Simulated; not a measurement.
# Geometry relaxation, with input and output: CH3N2

- system: CH3N2, multiplicity 2
- method: UKS PBE/def2-TZVP

The input holds or restrains some coordinates. It belongs to a series of runs on one base structure; here: pulled along the bonds that form and break, towards end A. Figures and captions count atoms from 1; the log counts them from 0 in places.

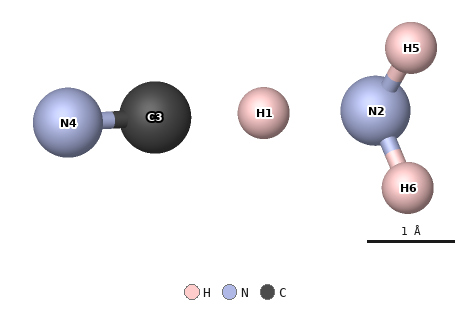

*The starting structure (ball-and-stick view, seen at a tilt; atoms are numbered from 1 in the order of the input).*

Bond lengths as drawn: C–N 1.14 Å and H–N 1.02 Å.

### Input
```yaml
crystal:
  periodic: [false, false, false]
  atoms:
    - { symbol: H, position_ang: [0.1086, -0.0355, -0.3091] }
    - { symbol: "N", position_ang: [0.2987, -1.1653, 0.3828] }
    - { symbol: C, position_ang: [-0.1785, 1.2347, -0.803] }
    - { symbol: "N", position_ang: [-0.4394, 2.2779, -1.1758] }
    - { symbol: H, position_ang: [0.8389, -0.8845, 1.1963] }
    - { symbol: H, position_ang: [-0.6285, -1.4274, 0.7089] }
magnetization:
  spin_polarized: true
  initial_magnetization: 1
basis:
  gaussian: { orbitals: def2-TZVP }
hamiltonian:
  xc: pbe
relax:
  f_tol: 0.15
  max_steps: 25
  restrain:
    - { distance: [0, 2], at: 2.37, k: 30.0 }
    - { distance: [1, 0], at: 1.02, k: 30.0 }
output:
  orbitals: {}
```

Machine: 4 threads of Arm Neoverse N1, 16 GiB of memory available, shared host.

Launched with:
```bash
dft run input.yaml --threads 4 --pin off --max-ram 5120MiB --backend cpu --events-out ev --progress --plain --runs-dir out
```

### The program's output
```
The last accepted step is kept in [file] (removed where the run ends without a failure and the disk answers)
Engine: dft, aarch64-unknown-linux-gnu
Functional definition: PBE
  parameter kappa = 0.804
  parameter beta = 0.06672455060314922
  exchange = pbe_x(kappa = kappa, mu = beta*pi^2/3)
  correlation = pbe_c(beta = beta)
622 factors; their error is unknown
mean field evaluation 1: about -4050.5088 eV, gradient 4.6e1 eV
mean field evaluation 2: about -4012.4666 eV, gradient 8.9e1 eV
mean field evaluation 4: about -4058.3905 eV, gradient 1.1e1 eV
mean field evaluation 8: about -4059.0264 eV, gradient 1.8e-1 eV
mean field evaluation 16: about -4059.0118 eV, gradient 3.9e-3 eV
mean field -4059.01183561 eV, -149.1659336615 hartree, gradient 5.1e-5 eV, S^2 0.753882; 1 other end points of the search recorded, 0 dependent functions left out
the calculation of the forces begins
reference -4059.01186419 eV, -149.1659347119 hartree; 12, 11 occupied and 99, 100 virtual orbitals, 622 factors
relax step   1: F+E_penalty+E_count = -4059.01183561 eV  Δ(F+E_penalty+E_count) = +0.000e0 eV  max|allowed force component| = 4.483e0 eV/Å  E_restraint = 15.84573049 eV  max|allowed force component, restraints' pulls added| = 3.432e1 eV/Å  Δτ_max = 0.0000 Å  (48 SCF iters, accepted)
  distance H 0 - C 2 = 1.3928 Å
  distance N 1 - H 0 = 1.3384 Å
these checks for a lower state are left out or cut short: starts, cluster_reference, orbital_swaps, neighbouring_geometries, increment
622 factors; their error is unknown
mean field evaluation 32: about -4058.8845 eV, gradient 1.5e-5 eV
mean field -4058.88454338 eV, -149.1612557583 hartree, gradient 1.5e-5 eV, S^2 0.754087; 0 other end points of the search recorded, 0 dependent functions left out
[... from here on the field's lines of each further geometry are left out, up to the last ...]
relax step   2: F+E_penalty+E_count = -4058.88454338 eV  Δ(F+E_penalty+E_count) = +1.273e-1 eV  max|allowed force component| = 7.015e0 eV/Å  E_restraint = 7.05949026 eV  max|allowed force component, restraints' pulls added| = 2.227e1 eV/Å  Δτ_max = 0.1954 Å  (43 SCF iters, accepted)
relax step   3: F+E_penalty+E_count = -4058.79121389 eV  Δ(F+E_penalty+E_count) = +9.333e-2 eV  max|allowed force component| = 5.428e0 eV/Å  E_restraint = 2.25837703 eV  max|allowed force component, restraints' pulls added| = 6.002e0 eV/Å  Δτ_max = 0.1960 Å  (42 SCF iters, accepted)
relax step   4: F+E_penalty+E_count = -4059.03242434 eV  Δ(F+E_penalty+E_count) = -2.412e-1 eV  max|allowed force component| = 1.769e0 eV/Å  E_restraint = 0.12834013 eV  max|allowed force component, restraints' pulls added| = 2.481e0 eV/Å  Δτ_max = 0.1947 Å  (38 SCF iters, accepted)
relax step   5: F+E_penalty+E_count = -4059.09073413 eV  Δ(F+E_penalty+E_count) = -5.831e-2 eV  max|allowed force component| = 4.473e-1 eV/Å  E_restraint = 0.00916217 eV  max|allowed force component, restraints' pulls added| = 8.129e-1 eV/Å  Δτ_max = 0.2000 Å  (43 SCF iters, accepted)
relax step   6: F+E_penalty+E_count = -4059.14635106 eV  Δ(F+E_penalty+E_count) = -5.562e-2 eV  max|allowed force component| = 4.069e-1 eV/Å  E_restraint = 0.00250176 eV  max|allowed force component, restraints' pulls added| = 5.066e-1 eV/Å  Δτ_max = 0.1222 Å  (37 SCF iters, accepted)
relax step   7: F+E_penalty+E_count = -4059.20741615 eV  Δ(F+E_penalty+E_count) = -6.107e-2 eV  max|allowed force component| = 4.612e-1 eV/Å  E_restraint = 0.00059136 eV  max|allowed force component, restraints' pulls added| = 4.612e-1 eV/Å  Δτ_max = 0.1301 Å  (42 SCF iters, accepted)
relax step   8: F+E_penalty+E_count = -4059.24909193 eV  Δ(F+E_penalty+E_count) = -4.168e-2 eV  max|allowed force component| = 1.496e0 eV/Å  E_restraint = 0.07133820 eV  max|allowed force component, restraints' pulls added| = 2.540e0 eV/Å  Δτ_max = 0.1977 Å  (42 SCF iters, rejected (line search))
relax step   9: F+E_penalty+E_count = -4059.26224196 eV  Δ(F+E_penalty+E_count) = -5.483e-2 eV  max|allowed force component| = 5.029e-1 eV/Å  E_restraint = 0.00143967 eV  max|allowed force component, restraints' pulls added| = 5.651e-1 eV/Å  Δτ_max = 0.0989 Å  (38 SCF iters, accepted)
relax step  10: F+E_penalty+E_count = -4059.31530002 eV  Δ(F+E_penalty+E_count) = -5.306e-2 eV  max|allowed force component| = 3.708e-1 eV/Å  E_restraint = 0.00078695 eV  max|allowed force component, restraints' pulls added| = 5.094e-1 eV/Å  Δτ_max = 0.0997 Å  (37 SCF iters, accepted)
the calculation of the forces begins
reference -4059.35441095 eV, -149.1785230732 hartree; 12, 11 occupied and 99, 100 virtual orbitals, 622 factors
relax step  11: F+E_penalty+E_count = -4059.35438363 eV  Δ(F+E_penalty+E_count) = -3.908e-2 eV  max|allowed force component| = 1.377e-1 eV/Å  E_restraint = 0.00007723 eV  max|allowed force component, restraints' pulls added| = 1.377e-1 eV/Å  Δτ_max = 0.0941 Å  (37 SCF iters, accepted)
  distance H 0 - C 2 = 2.3718 Å
  distance N 1 - H 0 = 1.0186 Å
```

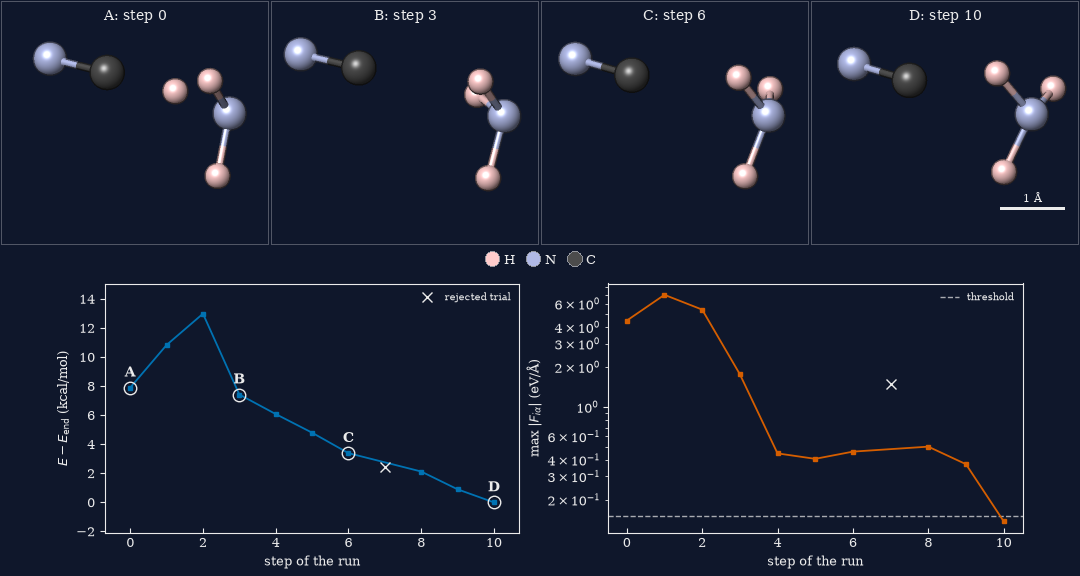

*Frames of the restrained relaxation (ball-and-stick view, seen at a tilt) above the curves, on which the letters mark them (the first geometry is step 0 here and step 1 in the log).*

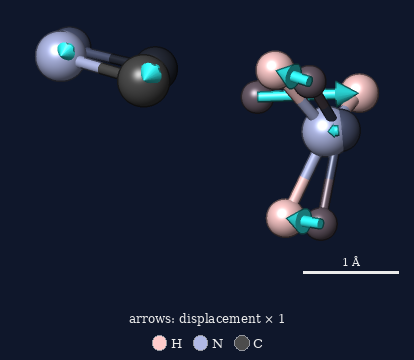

*Start (faint) and end (solid) with the displacements as teal arrows, at true length (ball-and-stick view, seen at a tilt). The two geometries are laid on each other by the best rigid fit.*

The energy falls by 7.90 kcal/mol in 10 geometry steps. The largest force component goes from 4.5 to 0.14 eV/Å. The line search rejected the trial step at point 7 (counted from 0) and went back. The largest move after the best rigid fit is that of H1, 1.08 Å. Largest moves by element: H 1.08 Å, C 0.31 Å, N 0.21 Å. Distances before and after: H1–N2 1.338 → 1.019 Å, C3–N4 1.138 → 1.175 Å. New bonds form: H1–N2 (1.34 → 1.02 Å). Among the angles that change: H5–N2–H6 107.4° → 113.7°. (Atoms are counted from 1 in the order of the input.)

```
622 factors; their error is unknown
mean field -4059.35438363 eV, -149.1785220693 hartree, gradient 4.1e-5 eV, S^2 0.755125; 1 other end points of the search recorded, 0 dependent functions left out
the calculation of the forces begins
reference -4059.35441095 eV, -149.1785230732 hartree; 12, 11 occupied and 99, 100 virtual orbitals, 622 factors
Total energy: -4059.35441095 eV, -149.1785230732 hartree
Atom 0 at     0.547890    -1.004372    -0.518745 Å, force    -0.001803    -0.037512     0.044619 eV/Å
Atom 1 at     0.234475    -1.055081     0.449076 Å, force     0.000710     0.089797    -0.087342 eV/Å
Atom 2 at    -0.266596     1.223096    -0.534276 Å, force    -0.015293     0.037246     0.004783 eV/Å
Atom 3 at    -0.487496     2.268884    -1.022987 Å, force     0.028912    -0.137697     0.065154 eV/Å
Atom 4 at     0.747014    -0.438220     1.074650 Å, force    -0.002373     0.025449    -0.013363 eV/Å
Atom 5 at    -0.775486    -0.994408     0.552382 Å, force    -0.010155     0.022717    -0.013851 eV/Å
Dipole moment:     0.168847    -0.817697     0.389717 e Å
```

### Trajectory as extended XYZ (Å, eV, eV/Å), 11 frames, from step=1 to step=11
```
6
Properties=species:S:1:pos:R:3:forces:R:3 step=1 energy=-4059.01184
H     0.1086   -0.0355   -0.3091    0.0378   0.4813  -0.4829
N     0.2987   -1.1653    0.3828   -0.0466   0.9997  -1.1594
C    -0.1785    1.2347   -0.8030    0.9814  -4.4833   1.8736
N    -0.4394    2.2779   -1.1758   -0.7809   3.2393  -1.2097
H     0.8389   -0.8845    1.1963    0.2876   0.0264   0.6280
H    -0.6285   -1.4274    0.7089   -0.4792  -0.2634   0.3505
6
Properties=species:S:1:pos:R:3:forces:R:3 step=2 energy=-4058.88454
H     0.1509   -0.2145   -0.2429    0.3202  -0.8216   0.0777
N     0.2977   -1.1584    0.3769   -0.3556   1.4834  -0.7138
C    -0.2001    1.3317   -0.8403    1.6607  -7.0146   2.7500
N    -0.4582    2.3550   -1.2041   -1.6357   6.5778  -2.3910
H     0.8406   -0.8846    1.1997    0.1507  -0.0537   0.1858
H    -0.6311   -1.4292    0.7109   -0.1403  -0.1713   0.0913
6
Properties=species:S:1:pos:R:3:forces:R:3 step=3 energy=-4058.79121
H     0.1952   -0.3951   -0.1812   -0.1084   3.0016  -2.9674
N     0.2963   -1.1620    0.3834    0.1016  -2.5818   2.5463
C    -0.2193    1.4208   -0.8733    1.3020  -5.4276   2.1490
N    -0.4827    2.4530   -1.2401   -1.3494   5.3561  -1.9456
H     0.8408   -0.8860    1.1997    0.2043  -0.1004   0.1548
H    -0.6305   -1.4308    0.7115   -0.1501  -0.2479   0.0629
6
Properties=species:S:1:pos:R:3:forces:R:3 step=4 energy=-4059.03242
H     0.2771   -0.5527   -0.2609    0.1517   0.1612  -0.5470
N     0.3071   -1.2703    0.4677   -0.1212   0.3397  -0.0576
C    -0.2536    1.5641   -0.9127    0.4063  -1.7690   0.7567
N    -0.5254    2.6219   -1.3027   -0.3717   1.4790  -0.5614
H     0.8437   -0.9046    1.2507    0.1007  -0.0508   0.2340
H    -0.6491   -1.4585    0.7580   -0.1657  -0.1602   0.1752
6
Properties=species:S:1:pos:R:3:forces:R:3 step=5 energy=-4059.09073
H     0.3959   -0.6226   -0.3321    0.0766   0.0437  -0.2673
N     0.3033   -1.2578    0.4648   -0.1581   0.3591   0.0429
C    -0.3990    1.5386   -0.7778    0.0881   0.1358  -0.0723
N    -0.4617    2.5754   -1.3368    0.0069  -0.4473   0.2453
H     0.8412   -0.9076    1.2568    0.0799   0.0100   0.0449
H    -0.6800   -1.3260    0.7251   -0.0934  -0.1013   0.0065
6
Properties=species:S:1:pos:R:3:forces:R:3 step=6 energy=-4059.14635
H     0.4267   -0.7151   -0.4024    0.1273   0.1575  -0.4069
N     0.2936   -1.2283    0.4640   -0.1658   0.2871   0.3969
C    -0.3573    1.4866   -0.7138    0.0665  -0.0422   0.0035
N    -0.4742    2.5142   -1.2774    0.0196  -0.2921   0.1692
H     0.8097   -0.7921    1.2325    0.0152  -0.0359  -0.1330
H    -0.6987   -1.2654    0.6973   -0.0628  -0.0744  -0.0296
6
Properties=species:S:1:pos:R:3:forces:R:3 step=7 energy=-4059.20742
H     0.4701   -0.8200   -0.4659   -0.0416  -0.0476   0.1683
N     0.2694   -1.1742    0.4761   -0.1587   0.3730  -0.0017
C    -0.2814    1.4154   -0.7141   -0.0340   0.1165  -0.0119
N    -0.5113    2.4759   -1.1761    0.0996  -0.4612   0.1997
H     0.7892   -0.6754    1.2060   -0.1688  -0.0687  -0.2549
H    -0.7363   -1.2217    0.6740    0.3035   0.0880  -0.0995
6
Properties=species:S:1:pos:R:3:forces:R:3 step=8 energy=-4059.24909 accepted=F
H     0.5339   -0.9898   -0.5375   -0.3790  -0.0699   1.4956
N     0.2486   -1.1129    0.4747    0.2866   0.7374  -0.7854
C    -0.2412    1.3079   -0.6378   -0.2300   0.7300  -0.2342
N    -0.5202    2.3815   -1.0559    0.2731  -1.0307   0.3971
H     0.7490   -0.4926    1.1424   -0.3513  -0.4266  -0.7127
H    -0.7701   -1.0942    0.6142    0.4005   0.0598  -0.1604
6
Properties=species:S:1:pos:R:3:forces:R:3 step=9 energy=-4059.26224
H     0.5028   -0.8915   -0.4977   -0.0645  -0.0682   0.3170
N     0.2597   -1.1431    0.4694   -0.0858   0.5029  -0.0336
C    -0.2706    1.3481   -0.6611    0.0328  -0.2096   0.1323
N    -0.5087    2.4061   -1.1145    0.0256  -0.1112   0.0464
H     0.7688   -0.5864    1.1682   -0.1733  -0.1532  -0.3490
H    -0.7522   -1.1332    0.6359    0.2652   0.0393  -0.1130
6
Properties=species:S:1:pos:R:3:forces:R:3 step=10 energy=-4059.31530
H     0.5269   -0.9397   -0.5178   -0.0851  -0.0591   0.3171
N     0.2486   -1.1022    0.4572   -0.0986   0.3708  -0.1350
C    -0.2750    1.2923   -0.5787    0.0246  -0.1528   0.0908
N    -0.4928    2.3304   -1.0844    0.0198  -0.0976   0.0512
H     0.7569   -0.5167    1.1255   -0.0818  -0.0818  -0.2154
H    -0.7647   -1.0641    0.5983    0.2210   0.0205  -0.1088
6
Properties=species:S:1:pos:R:3:forces:R:3 step=11 energy=-4059.35438
H     0.5479   -1.0044   -0.5187   -0.0018  -0.0375   0.0446
N     0.2345   -1.0551    0.4491    0.0007   0.0898  -0.0873
C    -0.2666    1.2231   -0.5343   -0.0153   0.0372   0.0048
N    -0.4875    2.2689   -1.0230    0.0289  -0.1377   0.0652
H     0.7470   -0.4382    1.0747   -0.0024   0.0254  -0.0134
H    -0.7755   -0.9944    0.5524   -0.0102   0.0227  -0.0139
```

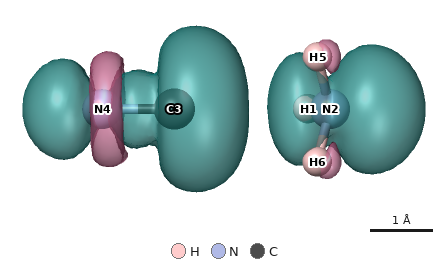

*Isosurfaces of the spin density at +0.008 (teal) and −0.008 e/Å³ (pink), seen face on.*

The unpaired spin (1 electron) lies mostly on C3 (about 0.5), N2 (about 0.4) and N4 (about 0.1), in electrons by Hirshfeld's partition.

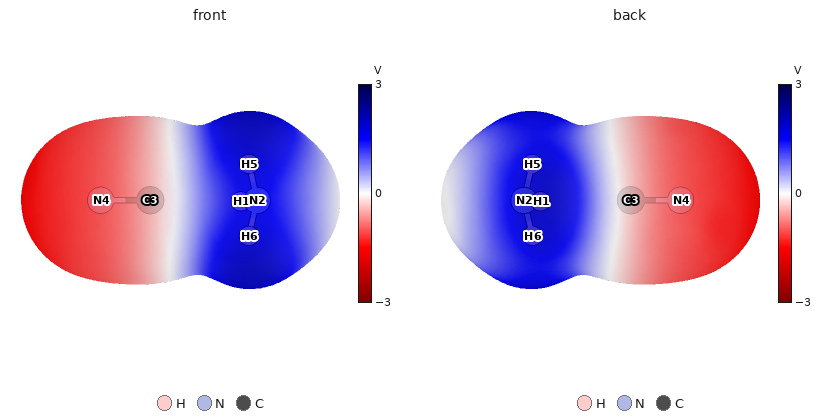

*The electrostatic potential painted on the density surface at 0.001 e/bohr³, seen face on and from behind; the colour scale runs from red (negative) to blue (positive).*

### Summary

| quantity | value |
| --- | --- |
| outcome | converged under the restraints of the input |
| total energy | −4059.3544 eV |
| mean-field energy | −4059.3544 eV |
| ⟨S²⟩ | 0.755 |
| largest force (length of the vector) at the end, held atoms and coordinates included | 0.155 eV/Å |
| wall time | 15 s (CPU time 54 s) |
| peak memory | 0.17 GiB |
